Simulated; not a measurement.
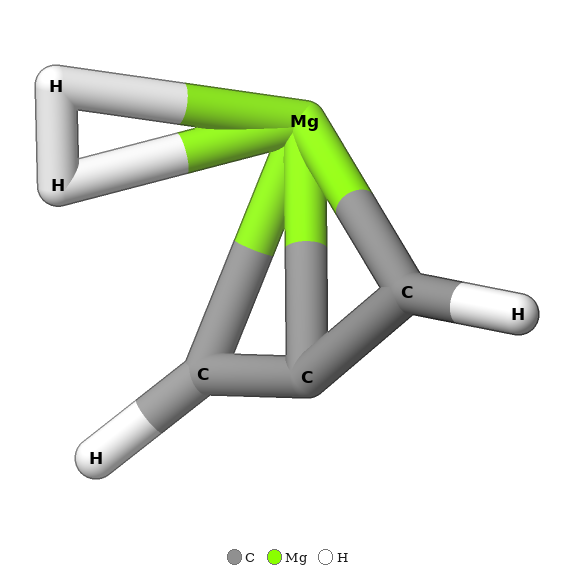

The picture shows the input geometry.

The calculation was set up as follows.

```yaml
crystal:
  periodic: [false, false, false]
  atoms:
    - {symbol: C, position_ang: [-1.089085, 0.935964, -0.804696]}
    - {symbol: C, position_ang: [-0.231150, 0.670736, 0.141380]}
    - {symbol: C, position_ang: [0.581164, -0.248083, 0.712532]}
    - {symbol: Mg, position_ang: [-0.336193, -1.190189, -1.016643]}
    - {symbol: H, position_ang: [-1.430815, 1.795071, -1.385864]}
    - {symbol: H, position_ang: [-0.846899, -1.638718, 0.938284]}
    - {symbol: H, position_ang: [0.912715, -0.296048, 1.759663]}
    - {symbol: H, position_ang: [-1.372266, -2.132566, 0.550896]}
basis:
  gaussian: {orbitals: def2-TZVP}
hamiltonian: {xc: pbe0, dispersion: d4}
relax: {f_tol: 0.005, max_steps: 200}
```

Command:

```sh
dft run in.yaml --threads 2 --pin off --events-out ev --progress --plain --max-ram 4352MiB
```

Result (its end):

```
mean field -8609.58311229 eV, -316.3963435917 hartree, gradient 1.6e-5 eV, S^2 0.000000; 1 other end points of the search recorded, 0 dependent functions left out
the calculation of the forces begins
reference -8609.58314494 eV, -316.3963447916 hartree; 17, 17 occupied and 132, 132 virtual orbitals, 1004 factors
Total energy: -8609.71221395 eV, -316.4010879901 hartree
Atom 0 at    -1.111836     0.906375    -0.775515 Å, force     0.000288     0.000082    -0.000026 eV/Å
Atom 1 at    -0.222443     0.671910     0.132869 Å, force    -0.000294    -0.000361    -0.000267 eV/Å
Atom 2 at     0.620862    -0.203456     0.679160 Å, force     0.000480     0.000672     0.000394 eV/Å
Atom 3 at    -0.365934    -1.120637    -0.950923 Å, force    -0.000246    -0.000269    -0.000174 eV/Å
Atom 4 at    -1.366053     1.761181    -1.378899 Å, force    -0.000068     0.000116     0.000115 eV/Å
Atom 5 at    -0.874470    -1.698448     0.924173 Å, force     0.000141     0.000154    -0.000009 eV/Å
Atom 6 at     0.889886    -0.261667     1.727091 Å, force    -0.000071    -0.000157    -0.000008 eV/Å
Atom 7 at    -1.382542    -2.159091     0.537597 Å, force    -0.000231    -0.000237    -0.000025 eV/Å
Dipole moment:    -0.069728    -0.650941    -0.396081 e Å
```

Time and hardware: the PBE0-D4/def2-TZVP run behind this (8 atoms in its input) took 23 s (wall time) on 2 threads of AMD EPYC 9B14. The host was shared, and the program was a development build.
